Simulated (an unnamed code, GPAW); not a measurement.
# Ballistic transport through a Ag chain with one P atom in line, from relaxation to T(E), part 3 of 4

How well does a Ag chain with one P atom in line conduct once its atoms have relaxed, and how much do cheaper levels lose?

GPAW 26.7.0 and the unnamed code; unnamed-code plane waves; relaxation of the junction with the lead ends held (the session's first sound run).

So far, transmission at the Fermi level (one spin): step 3 (plane waves, PBE) 0.389. Also open channels of the lead at the Fermi level (one spin): step 3 1.

## Step 4: Double-zeta polarised basis

Localised orbitals split the wire into layers that couple to their neighbours alone, which is what the Green's function method needs; double zeta with polarisation is the usual level for numbers.

This step: GPAW LCAO, PAW setups; Landauer transmission from Green's functions with principal layers (ASE), zero bias (GPAW 26.7.0).

Input file run.py:

```python
import json
import numpy as np
from ase import Atoms
from ase.transport.calculators import TransportCalculator
from gpaw import GPAW, FermiDirac
from gpaw.lcao.tools import get_lcao_hamiltonian
from scipy.linalg import eigh

# The junction with lead layers at both ends, along the third cell vector
device = Atoms(
    ['Ag', 'Ag', 'Ag', 'Ag', 'Ag', 'Ag', 'Ag', 'P', 'Ag', 'Ag', 'Ag', 'Ag', 'Ag', 'Ag', 'Ag'],
    positions=[
        [4.50000, 4.50000, 1.33000],
        [4.50000, 4.50000, 3.99000],
        [4.50000, 4.50000, 6.65000],
        [4.50000, 4.50000, 9.31000],
        [4.50000, 4.50000, 11.97000],
        [4.39206, 4.65417, 14.75390],
        [4.57860, 4.35036, 17.66436],
        [3.83536, 5.42765, 19.62750],
        [4.57933, 4.34391, 21.58646],
        [4.38635, 4.66003, 24.48105],
        [4.50000, 4.50000, 27.26320],
        [4.50000, 4.50000, 29.92320],
        [4.50000, 4.50000, 32.58320],
        [4.50000, 4.50000, 35.24320],
        [4.50000, 4.50000, 37.90320]],
    cell=[[9.0, 0.0, 0.0], [0.0, 9.0, 0.0], [0.0, 0.0, 39.2332]],
    pbc=True)

# One principal layer of the lead: the first 4 atoms of the device
lead = Atoms(
    ['Ag', 'Ag', 'Ag', 'Ag'],
    positions=[
        [4.50000, 4.50000, 1.33000],
        [4.50000, 4.50000, 3.99000],
        [4.50000, 4.50000, 6.65000],
        [4.50000, 4.50000, 9.31000]],
    cell=[[9.0, 0.0, 0.0], [0.0, 9.0, 0.0], [0.0, 0.0, 10.64]],
    pbc=True)

settings = dict(mode='lcao', basis='dzp', xc='PBE', h=0.2,
                occupations=FermiDirac(0.1), maxiter=250,
                mixer=dict(beta=0.1, nmaxold=8, weight=100.0),
                convergence=dict(density=0.0001))
energies = np.arange(-2, 2 + 1e-9, 0.025)
eta = 0.0001
n1, n2 = 1, 1
# k and -k transmit alike, so half of the mesh across the current serves
mesh = [(i, j) for i in range(n1) for j in range(n2) if (i, j) <= (-i % n1, -j % n2)]
weights = np.array([1 if (i, j) == (-i % n1, -j % n2) else 2 for i, j in mesh]) / (n1 * n2)


def ground_state(atoms, size, txt):
    atoms.calc = GPAW(kpts={'size': size, 'gamma': True}, symmetry={'tolerance': 1e-3}, txt=txt, **settings)
    atoms.get_potential_energy()
    return atoms.calc.get_fermi_level()


def blocks(atoms, fermi, points, nz, cells):
    """H - E_F S and S between cell 0 and the cells above it, at each point across the current."""
    kz = np.arange(nz) / nz
    calc = atoms.calc.fixed_density(kpts=[(*k, z) for k in points for z in kz], symmetry='off', txt=None)
    H, S = get_lcao_hamiltonian(calc)
    H = (H - fermi * S).reshape(len(H), len(points), nz, *S.shape[1:])
    S = S.reshape(H.shape[1:])
    phases = [np.exp(-2j * np.pi * kz * R) / nz for R in cells]
    return [(np.einsum('skzij,z->ksij', H, p), np.einsum('kzij,z->kij', S, p)) for p in phases]


def pair(a, b):
    return np.block([[a, b], [b.T.conj(), a]])


def count_channels(h, s, cells, nk=240):
    """Half the number of times that the lead's bands cross each energy, unfolded to its shortest repeat."""
    b = len(h) // cells
    bands = []
    for k in (np.arange(nk + 1) + 0.5) / nk:
        hk, sk = h[:b, :b].copy(), s[:b, :b].copy()
        for R in range(1, cells):
            phase, block = np.exp(2j * np.pi * k * R), slice(R * b, (R + 1) * b)
            hk += h[:b, block] * phase + (h[:b, block] * phase).T.conj()
            sk += s[:b, block] * phase + (s[:b, block] * phase).T.conj()
        w, u = eigh(sk)
        x = u[:, w > 1e-5] / w[w > 1e-5]**0.5  # drop near-dependent combinations
        bands.append(np.r_[eigh(x.T.conj() @ hk @ x, eigvals_only=True), [1e9] * (w <= 1e-5).sum()])
    below = np.array(bands)[:, :, None] < energies
    return (below[1:] != below[:-1]).sum((0, 1)) / 2


fermi_lead = ground_state(lead, (1, 1, 11), 'lead.txt')
fermi_device = ground_state(device, (1, 1, 2), 'device.txt')
T, channels, eigen, tail, misfit, shifts = [], [], [], 0.0, 0.0, []
for first in range(0, len(mesh), 493):
    points = [(i / n1, j / n2) for i, j in mesh[first:first + 493]]
    (H0k, S0k), (H1k, S1k), (H2k, _) = blocks(lead, fermi_lead, points, 5, range(3))
    [(Hk, Sk)] = blocks(device, fermi_device, points, 2, [0])
    tail = max(tail, abs(H2k).max())
    for H0, S0, H1, S1, H, S in zip(H0k, S0k, H1k, S1k, Hk, Sk):
        n = len(S0)
        # Shift the lead onto the potential of the device's first layer
        shift = ((H[:, 0, 0] - H0[:, 0, 0]) / S0[0, 0]).real.mean()
        shifts.append(shift)
        misfit = max(misfit, abs(H[:, :n, :n] - H0 - shift * S0).max())
        Tk, Ck, Ek = [], [], []
        for s in range(len(H)):
            t = s % len(H0)  # a lead without moments serves both spins
            h1, s1 = pair(H0[t] + shift * S0, H1[t] + shift * S1), pair(S0, S1)
            leads = dict(h1=h1, s1=s1, energies=energies, eta=eta, eta1=eta, eta2=eta)
            calc = TransportCalculator(h=H[s], s=S, eigenchannels=3, **leads)
            Tk.append(calc.get_transmission())
            Ek.append(np.sort(calc.eigenchannels_ne, axis=0)[::-1])
            Ck.append(count_channels(h1, s1, 8))
        T.append(Tk)
        channels.append(Ck)
        eigen.append(Ek)
T, channels = np.array(T), np.array(channels)
mean, open_channels = np.einsum('kse,k->se', T, weights), np.einsum('kse,k->se', channels, weights)

print(f'basis functions: device {len(S)}, principal layer {n}')
print(f'Fermi level: lead {fermi_lead:.4f} eV, device {fermi_device:.4f} eV; lead shifted by {np.mean(shifts):.4f} eV')
print(f'largest coupling past the next layer {tail:.2e} eV, largest misfit of the first layer {misfit:.3f} eV')
print('  E-E_F (eV)   ' + 'T (one spin)  channels')
for e, t, c in zip(energies, mean.T, open_channels.T):
    print(f'{e:10.3f}  ', *[f'{x:11.4e}' for x in t], *[f'{x:9.4f}' for x in c])

kT = 8.617333e-5 * 300
fine = np.linspace(energies[0], energies[-1], 4001)
both = np.exp(np.interp(fine, energies, np.log(np.maximum(mean.sum(0) * 2 / len(mean), 1e-30))))
fermi = lambda mu: 1 / (1 + np.exp(np.clip((fine - mu) / kT, -200, 200)))
slope = fermi(0) * (1 - fermi(0)) / kT
G = np.trapezoid(both * slope, fine) / 2
seebeck = -np.trapezoid(both * slope * fine, fine) / (2 * G * 300) * 1e6
print(f'conductance at 300 K: {G:.5g} G0 a cell; thermopower {seebeck:.4g} uV/K')
bias = [0.1, 0.2, 0.5, 1.0, 1.5, 2.0]
current = [38.74 * np.trapezoid(both * (fermi(V / 2) - fermi(-V / 2)), fine) for V in bias]
for V, I in zip(bias, current):
    print(f'current from the zero-bias T(E) at {V} V: {I:.5g} uA')
zero = abs(energies).argmin()
json.dump(dict(energies=energies.tolist(), T=mean.tolist(), channels=open_channels.tolist(), G=G, seebeck=seebeck,
               bias=bias, current=current, tail=tail, misfit=misfit, shift=np.mean(shifts), n_device=len(S), n_lead=n,
               fermi=[fermi_lead, fermi_device], energy=device.get_potential_energy(),
               moments=device.get_magnetic_moments().tolist(), mesh=mesh, weights=weights.tolist(),
               T_k=T[:, :, zero].tolist(), eigen=np.array(eigen[0]).tolist()), open('result.json', 'w'))
```

Command:

```
$ OMP_NUM_THREADS=1 OPENBLAS_NUM_THREADS=1 python run.py
```

The program printed:

```text
basis functions: device 391, principal layer 108
Fermi level: lead -3.7843 eV, device -3.7660 eV; lead shifted by 0.0030 eV
largest coupling past the next layer 3.56e-05 eV, largest misfit of the first layer 0.209 eV
  E-E_F (eV)   T (one spin)  channels
    -2.000    5.1007e-03    3.0000
    -1.975    4.2615e-03    3.0000
    -1.950    3.5258e-03    3.0000
    -1.925    2.9072e-03    3.0000
    -1.900    2.4010e-03    3.0000
    -1.875    1.9867e-03    3.0000
    -1.850    1.6394e-03    3.0000
    -1.825    1.3410e-03    3.0000
    -1.800    1.0875e-03    3.0000
    -1.775    5.9504e-04    3.0000
    -1.750    2.5788e-04    1.0000
    -1.725    1.9029e-04    1.0000
    -1.700    1.3135e-04    1.0000
    -1.675    8.7295e-05    1.0000
    -1.650    5.6213e-05    1.0000
    -1.625    3.4260e-05    1.0000
[...]
1.825    1.9150e-01    1.0000
     1.850    1.8479e-01    1.0000
     1.875    1.7795e-01    1.0000
     1.900    1.7099e-01    1.0000
     1.925    1.6391e-01    1.0000
     1.950    1.5675e-01    1.0000
     1.975    1.4950e-01    1.0000
     2.000    1.4219e-01    1.0000
conductance at 300 K: 0.3726 G0 a cell; thermopower -8.953 uV/K
current from the zero-bias T(E) at 0.1 V: 2.8768 uA
current from the zero-bias T(E) at 0.2 V: 5.6938 uA
current from the zero-bias T(E) at 0.5 V: 13.243 uA
current from the zero-bias T(E) at 1.0 V: 22.313 uA
current from the zero-bias T(E) at 1.5 V: 41.149 uA
current from the zero-bias T(E) at 2.0 V: 54.452 uA
```

This step gave:

| Property | Result |
| --- | --- |
| conductance | 0.3726 G₀ |
| thermopower | -8.953 μV/K |
| largest coupling past the next principal layer | 3.56e-5 eV |
| largest misfit of the first principal layer | 0.2093 eV |
| shift that aligns the lead | 0.002972 eV |
| basis functions of the junction | 391 |
| basis functions of a principal layer | 108 |
| transmission at the Fermi level (one spin) | 0.3762 |

One spin. The transmission, zone mean by energy, zero at the Fermi level:

| energy (eV) | transmission, zone mean |
| --- | --- |
| -2.0000 | 0.00510 |
| -1.7500 | 2.6e-4 |
| -1.5000 | 2.3e-8 |
| -1.2500 | 1.6e-8 |
| -1.0000 | 0.0153 |
| -0.7500 | 0.812 |
| -0.7000 | 0.929 |
| -0.5000 | 0.120 |
| -0.2500 | 0.160 |
| 0.0000 | 0.376 |
| 0.1750 | 0.413 |
| 0.2500 | 0.410 |
| 0.5000 | 0.379 |
| 0.7500 | 0.353 |
| 1.0000 | 0.333 |
| 1.2500 | 0.305 |
| 1.5000 | 0.265 |
| 1.7500 | 0.211 |
| 2.0000 | 0.142 |

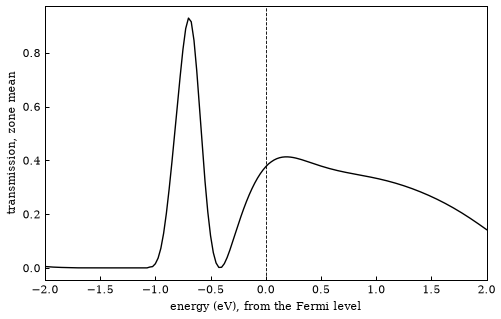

Transmission, zone mean, plotted against energy.

Crossings of the lead's bands, unfolded to its shortest repeat. The open channels, zone mean by energy, zero at the Fermi level:

| energy (eV) | open channels, zone mean |
| --- | --- |
| -2.000 | 3 |
| -1.800 | 3 |
| -1.600 | 1 |
| -1.400 | 0 |
| -1.200 | 0 |
| -1.000 | 1 |
| -0.800 | 1 |
| -0.600 | 1 |
| -0.400 | 1 |
| -0.200 | 1 |
| 0.000 | 1 |
| 0.200 | 1 |
| 0.400 | 1 |
| 0.600 | 1 |
| 0.800 | 1 |
| 1.000 | 1 |
| 1.200 | 1 |
| 1.400 | 1 |
| 1.600 | 1 |
| 1.800 | 1 |
| 2.000 | 1 |

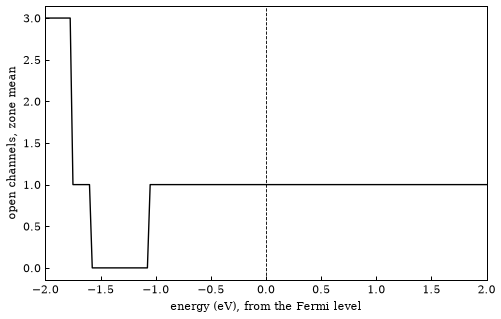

Open channels, zone mean against energy.

Not self-consistent under bias; the bias window is split evenly. Table of current through one cell, from the zero-bias transmission by bias:

| bias (V) | current through one cell, from the zero-bias transmission (μA) |
| --- | --- |
| 0.100 | 2.88 |
| 0.200 | 5.69 |
| 0.500 | 13.2 |
| 1.000 | 22.3 |
| 1.500 | 41.1 |
| 2.000 | 54.5 |

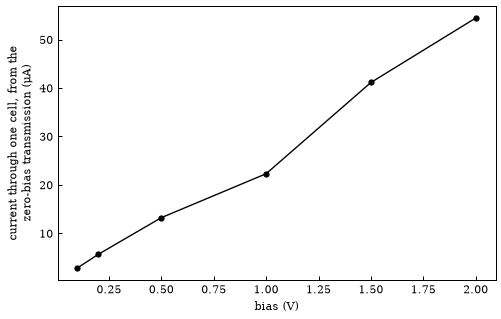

Current through one cell, from the zero-bias transmission, plotted against bias.

Transmission of the three most open eigenchannels against energy, zero at the Fermi level:

| energy (eV) | channel 1 | channel 2 | channel 3 |
| --- | --- | --- | --- |
| -2.000 | 0.00393 | 8.6e-4 | 3.1e-4 |
| -1.800 | 0.00107 | 1.1e-5 | 5.6e-6 |
| -1.600 | 9.1e-6 | 2.4e-8 | 0 |
| -1.400 | 2.4e-8 | 0 | 0 |
| -1.200 | 2.6e-8 | 0 | 0 |
| -1.000 | 0.0153 | 3.4e-10 | 1.5e-10 |
| -0.800 | 0.606 | 1.7e-8 | 0 |
| -0.600 | 0.595 | 1.8e-8 | 0 |
| -0.400 | 0.00225 | 3.4e-8 | 0 |
| -0.200 | 0.220 | 2.1e-8 | 0 |
| 0.000 | 0.376 | 2.1e-8 | 0 |
| 0.200 | 0.413 | 2.1e-8 | 0 |
| 0.400 | 0.392 | 2.1e-8 | 0 |
| 0.600 | 0.367 | 2.1e-8 | 0 |
| 0.800 | 0.349 | 2.2e-8 | 0 |
| 1.000 | 0.333 | 2.2e-8 | 0 |
| 1.200 | 0.312 | 2.2e-8 | 0 |
| 1.400 | 0.283 | 2.2e-8 | 0 |
| 1.600 | 0.245 | 2.2e-8 | 0 |
| 1.800 | 0.198 | 2.2e-8 | 0 |
| 2.000 | 0.142 | 2.1e-8 | 0 |

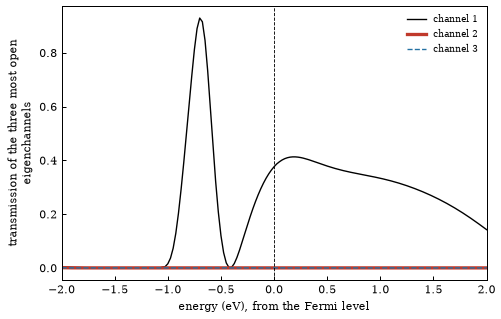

Transmission of the three most open eigenchannels, plotted against energy.

At the Fermi level T is 0.376 against 0.389 in plane waves. Couplings past the next layer reach 3.6e-5 eV, small enough to drop; the matrix elements of the cell's first layer differ from the bulk lead's by up to 0.21 eV. That layer keeps its own values in the calculation, and only beyond it is the lead taken as perfect. The Fermi levels of lead and junction count from different zeros of potential, one for each periodic cell; with both set to zero, the small remaining shift is what aligns them. By hand: G = 0.3726 × 77.48 μS = 28.9 μS, a resistance of 34.6 kΩ; at 0.1 V a linear junction would pass 2.89 μA, and the integral over the bias window gives 2.88 μA. Mott's formula, S = -(π²/3)(k_B²T/e) d ln T/dE, has the prefactor 7.33 μV/K·eV at 300 K; T = 0.3640 at -0.025 eV and 0.3866 at 0.025 eV give a slope of 1.20 per eV and S = -8.83 μV/K, beside -8.95 μV/K from the thermal integral, which interpolates the same grid.

## Step 5: Single-zeta polarised basis

One radial function a shell plus polarisation makes the matrices smaller; the question is what that costs.

Edit run.py of step 4 so:

```diff
@@ -41,3 +41,3 @@
 
-settings = dict(mode='lcao', basis='dzp', xc='PBE', h=0.2,
+settings = dict(mode='lcao', basis='szp(dzp)', xc='PBE', h=0.2,
                 occupations=FermiDirac(0.1), maxiter=250,
```

The program printed:

```text
basis functions: device 219, principal layer 60
Fermi level: lead -3.7331 eV, device -3.7320 eV; lead shifted by 0.0130 eV
largest coupling past the next layer 3.56e-05 eV, largest misfit of the first layer 0.202 eV
  E-E_F (eV)   T (one spin)  channels
    -2.000    5.8344e-03    3.0000
    -1.975    5.1658e-03    3.0000
    -1.950    4.5239e-03    3.0000
[...]
1.975    1.4121e-01    1.0000
     2.000    1.3413e-01    1.0000
conductance at 300 K: 0.34426 G0 a cell; thermopower -9.544 uV/K
current from the zero-bias T(E) at 0.1 V: 2.6582 uA
current from the zero-bias T(E) at 0.2 V: 5.2619 uA
current from the zero-bias T(E) at 0.5 V: 12.25 uA
current from the zero-bias T(E) at 1.0 V: 20.648 uA
current from the zero-bias T(E) at 1.5 V: 38.257 uA
current from the zero-bias T(E) at 2.0 V: 50.486 uA
```

Numbers from this step:

```yaml
conductance: 0.3443 G₀
thermopower: -9.544 μV/K
largest_misfit_of_the_first_principal_layer: 0.2022 eV
shift_that_aligns_the_lead: 0.01296 eV
basis_functions_of_the_junction: 219
basis_functions_of_a_principal_layer: 60
transmission_at_the_fermi_level_one_spin: 0.3476
```

The conductance, 0.344 G₀, lies 7.6 % below that of the dzp run.

## Step 6: GPAW, sz: basis = "sz(dzp)"

The minimal basis is the cheapest rung: no second zeta and no polarisation.

Edit run.py of step 5 so:

```diff
@@ -41,3 +41,3 @@
 
-settings = dict(mode='lcao', basis='szp(dzp)', xc='PBE', h=0.2,
+settings = dict(mode='lcao', basis='sz(dzp)', xc='PBE', h=0.2,
                 occupations=FermiDirac(0.1), maxiter=250,
```

The program printed:

```text
basis functions: device 172, principal layer 48
Fermi level: lead -3.7330 eV, device -3.7466 eV; lead shifted by 0.0132 eV
largest coupling past the next layer 3.59e-05 eV, largest misfit of the first layer 0.091 eV
  E-E_F (eV)   T (one spin)  channels
    -2.000    1.6223e-02    3.0000
    -1.975    2.6615e-02    3.0000
    -1.950    1.1013e-02    3.0000
[...]
1.975    1.6247e-01    1.0000
     2.000    1.5552e-01    1.0000
conductance at 300 K: 0.30801 G0 a cell; thermopower -11.56 uV/K
current from the zero-bias T(E) at 0.1 V: 2.3767 uA
current from the zero-bias T(E) at 0.2 V: 4.6954 uA
current from the zero-bias T(E) at 0.5 V: 10.79 uA
current from the zero-bias T(E) at 1.0 V: 19.126 uA
current from the zero-bias T(E) at 1.5 V: 38.009 uA
current from the zero-bias T(E) at 2.0 V: 48.389 uA
```

This step gave:

```yaml
conductance: 0.3080 G₀
thermopower: -11.56 μV/K
largest_coupling_past_the_next_principal_layer: 3.59e-5 eV
largest_misfit_of_the_first_principal_layer: 0.09119 eV
shift_that_aligns_the_lead: 0.01316 eV
basis_functions_of_the_junction: 172
basis_functions_of_a_principal_layer: 48
transmission_at_the_fermi_level_one_spin: 0.3115
```

One spin. Table of transmission, zone mean by energy, zero at the Fermi level:

| energy (eV) | transmission, zone mean |
| --- | --- |
| -2.000 | 0.0162 |
| -1.800 | 0.00747 |
| -1.600 | 0.00272 |
| -1.400 | 1.0e-4 |
| -1.200 | 0 |
| -1.000 | 0.00492 |
| -0.800 | 0.408 |
| -0.650 | 0.879 |
| -0.600 | 0.769 |
| -0.400 | 0.0130 |
| -0.200 | 0.151 |
| 0.000 | 0.312 |
| 0.200 | 0.355 |
| 0.225 | 0.356 |
| 0.400 | 0.342 |
| 0.600 | 0.323 |
| 0.800 | 0.310 |
| 1.000 | 0.302 |
| 1.200 | 0.291 |
| 1.400 | 0.273 |
| 1.600 | 0.246 |
| 1.800 | 0.207 |
| 2.000 | 0.156 |

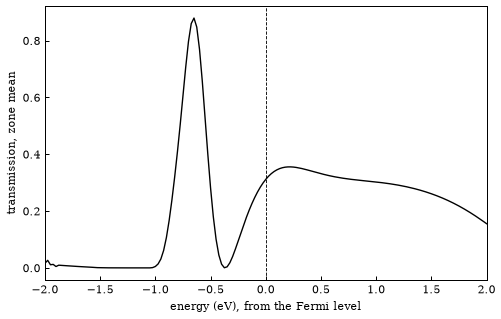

Transmission, zone mean against energy.

The conductance, 0.308 G₀, lies 17 % below that of the dzp run.

## Step 7: RPBE in the dzp basis: xc = "RPBE"

Back in the dzp basis, the functional changes from PBE to RPBE, to set the spread between functionals beside that between bases.

Edit run.py of step 6 so:

```diff
@@ -41,3 +41,3 @@
 
-settings = dict(mode='lcao', basis='sz(dzp)', xc='PBE', h=0.2,
+settings = dict(mode='lcao', basis='dzp', xc='RPBE', h=0.2,
                 occupations=FermiDirac(0.1), maxiter=250,
```

The program printed:

```text
basis functions: device 391, principal layer 108
Fermi level: lead -3.6149 eV, device -3.6109 eV; lead shifted by 0.0164 eV
largest coupling past the next layer 3.60e-05 eV, largest misfit of the first layer 0.186 eV
  E-E_F (eV)   T (one spin)  [channel counts left out]
    -2.000    2.3737e-03
    -1.975    1.9211e-03
    -1.950    1.5576e-03
[...]
1.975    1.5268e-01
     2.000    1.4538e-01
conductance at 300 K: 0.36837 G0 a cell; thermopower -8.451 uV/K
current from the zero-bias T(E) at 0.1 V: 2.8447 uA
current from the zero-bias T(E) at 0.2 V: 5.6329 uA
current from the zero-bias T(E) at 0.5 V: 13.127 uA
current from the zero-bias T(E) at 1.0 V: 22.096 uA
current from the zero-bias T(E) at 1.5 V: 40.979 uA
current from the zero-bias T(E) at 2.0 V: 54.155 uA
```

Numbers from this step:

```
conductance                                    : 0.3684 G₀
thermopower                                    : -8.451 μV/K
largest coupling past the next principal layer : 3.60e-5 eV
largest misfit of the first principal layer    : 0.1864 eV
shift that aligns the lead                     : 0.01645 eV
basis functions of the junction                : 391
basis functions of a principal layer           : 108
transmission at the Fermi level (one spin)     : 0.3720
```

One spin. The transmission, zone mean by energy, zero at the Fermi level:

| energy (eV) | transmission, zone mean |
| --- | --- |
| -2.000 | 0.00237 |
| -1.800 | 1.1e-4 |
| -1.600 | 2.3e-8 |
| -1.400 | 2.5e-8 |
| -1.200 | 2.7e-8 |
| -1.050 | 0.188 |
| -1.000 | 0.0171 |
| -0.800 | 0.590 |
| -0.675 | 0.930 |
| -0.600 | 0.627 |
| -0.400 | 0.00378 |
| -0.200 | 0.223 |
| 0.000 | 0.372 |
| 0.175 | 0.406 |
| 0.200 | 0.405 |
| 0.400 | 0.384 |
| 0.600 | 0.359 |
| 0.800 | 0.342 |
| 1.000 | 0.327 |
| 1.200 | 0.308 |
| 1.400 | 0.281 |
| 1.600 | 0.246 |
| 1.800 | 0.201 |
| 2.000 | 0.145 |

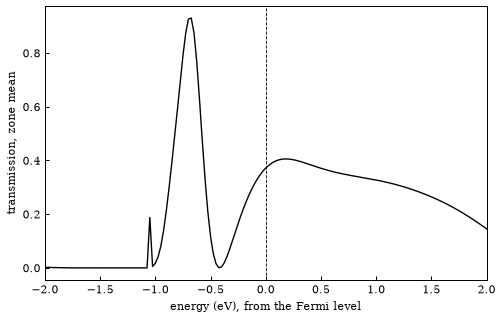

Transmission, zone mean, plotted against energy.

The conductance, 0.368 G₀, lies 1.1 % below that of the dzp run.

(Continued in part 4 of 4.)

[Logs are printed without paths, hosts, clocks, repeated set-up lines and the standing remarks that a program may print on its own settings, such as how far it seeks lower states.]

[Hosts, paths, dates, database ids (printed as entryN), source tags and the programs' standing remarks are cut or masked in the printed files.]
